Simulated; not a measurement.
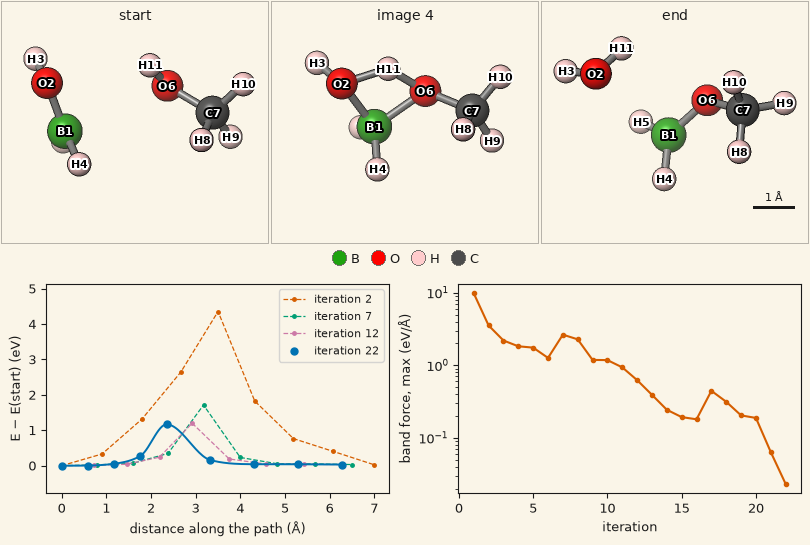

A search for the minimum-energy path of CH7BO2, made up at the start of BH3O and CH4O by the nudged elastic band. Images are numbered from 0 (start) to 8 (end). The plot follows the band through its iterations. Style: ball-and-stick. Shown at a tilt.

The calculation used an electronic-structure code, RHF/def2-SVP. Run with 7 movable images; climbing image; force threshold 0.05 eV/Å; iteration limit 60; starting path through a guess of the saddle point.

**Judge this run.**

The result is final at these settings. The band converged in 22 iterations. The largest component of the band force went from 9.8 to 0.023 eV/Å. The climbing image converged on the top of the path. Its vibrational analysis gives one imaginary mode (1767i cm⁻¹), as a transition state must have. The first iteration put the highest image at 7.72 eV. The energy climbs by 1.17 eV to image 4 and then falls by 1.13 eV, so the end point sits at +0.03 eV.

Limits of the set-up: the start holds two separate molecules, 2.6 Å apart at their closest, whose relative position is a soft coordinate and is computed without a dispersion correction; Hartree-Fock leaves out electron correlation.

Cost: of two timed runs behind this, the shorter took 70 s of wall time and the longer 2.9 min, on one thread of Arm Neoverse V2. Launch command: `dft run input.yaml --threads 1 --pin off --max-ram 2048MiB --backend cpu --events-out ev --progress --plain --runs-dir out`. The hosts were shared, so the times are rough. The program was a development build.
